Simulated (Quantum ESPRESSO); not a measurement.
# Energy and gap at +3 % biaxial strain: H-GeGe-H chair, 1 layer

Method. Quantum ESPRESSO 7.5 driven by ASE, PBE, GBRV ultrasoft, ESM (bc1); atomic heights clamped; cell area 14.351 Å² at zero strain.

| strain (%) | energy (meV a cell) | gap on the mesh (eV) |
| --- | --- | --- |
| −3 | 56.98 | 1.463 |
| −1.5 | 13.11 | 1.231 |
| 0 | 0.00 | 1.010 |
| +1.5 | 13.52 | 0.800 |

One more run was made and is withheld. What are energy and gap at +3 %, and how stiff is the sheet?

**Worked estimate.** About zero, E'' = (13.11 + 13.52 − 2 × 0.00)/1.5² = 11.84 meV per %² and E' = (13.52 − 13.11)/3 = 0.14 meV per %. With E = A K ε², where K = (C11 + C22)/2 + C12 (C11 + C12 for a hexagonal sheet), K = 11.84 × 10/(2 × 14.351) × 16.02 = 66 N/m. The parabola gives E(+3 %) = 0.00 + 3 × (0.14) + 4.5 × 11.84 = 53.7 meV. Continuing the last slope, the gap is 2 × 0.800 − 1.010 = 0.590 eV.

**The withheld run.** E = 50.0 meV and the gap 0.603 eV. The parabola misses by +3.6 meV, too high, since bonds soften under tension. The gap's line misses by −0.013 eV.

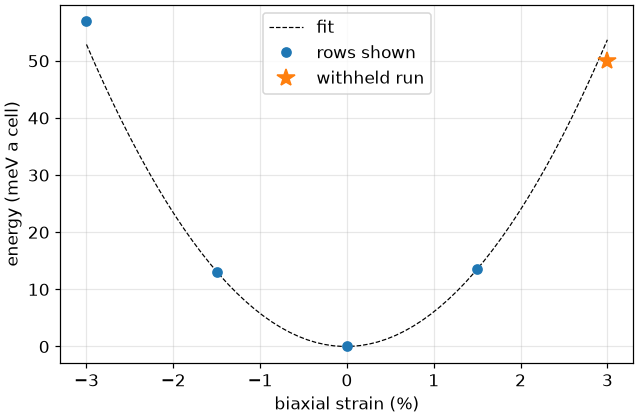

The rows shown, the fit and the withheld run.

**Limits.** Clamped heights stiffen sheets with several planes. Semilocal gap, no spin-orbit coupling.

The run (Quantum ESPRESSO, whole script of 5 runs, PBE, GeH, k-mesh 12×12×1, cutoff 40 Ry) took 1.9 min on 4 MPI ranks of Arm Neoverse V2, shared host.
